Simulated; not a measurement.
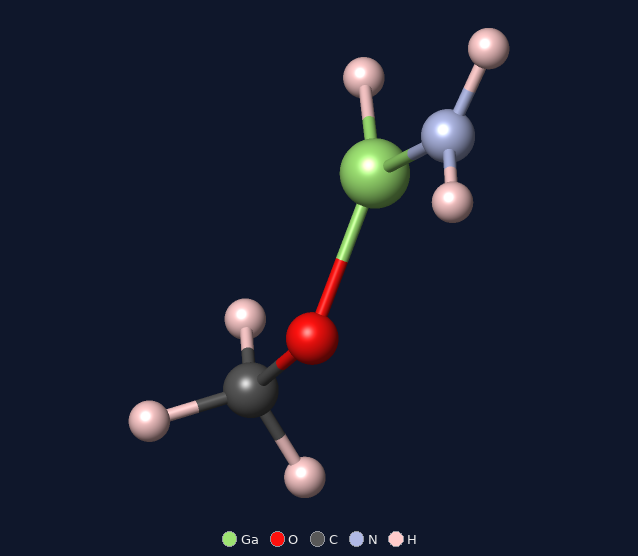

Harmonic vibrations computed with RKS PBE0-D4/def2-TZVP at a stationary point of the same level.

> Minimum or transition state?

A minimum: no imaginary frequency, and the lowest mode lies at 81 cm⁻¹.

> How many vibrational modes are there, and where do they lie?

24 modes: 81, 94, 128, 151, 253, 372, 516, 561, 628, 725, 748, 1141, 1181, 1209, 1481, 1488, 1502, 1556, 2024, 2984, 3045, 3061, 3628, 3738 cm⁻¹.

Timing: the PBE0-D4/def2-TZVP vibrational analysis behind this (10 atoms in its input) needed 75 s of wall time on 4 threads (processor not recorded). The program was a development build.
